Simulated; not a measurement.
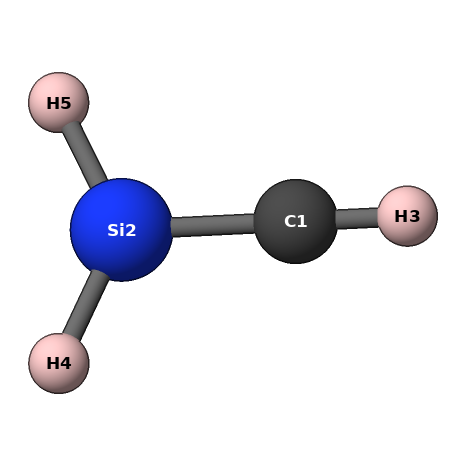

The questions are on Mulliken charges. Charge +1, singlet. Computed geometry: PBE-D4/def2-SVP optimisation. No frequency run is at hand to confirm it as a minimum. Level of theory: RKS PBE-D4/def2-SVP.

List the Mulliken charges.

```tsv
atom	value (e)
C1	0.07
Si2	0.45
H3	0.20
H4	0.14
H5	0.14
```

Mulliken values depend strongly on the basis set and can even reverse the polarity of a bond.

Timing: the run behind this (5 atoms in its input) took 4.4 s on 2 threads of Intel Xeon at 2.6 GHz. The host was shared, so the time is rough. The program was a development build.
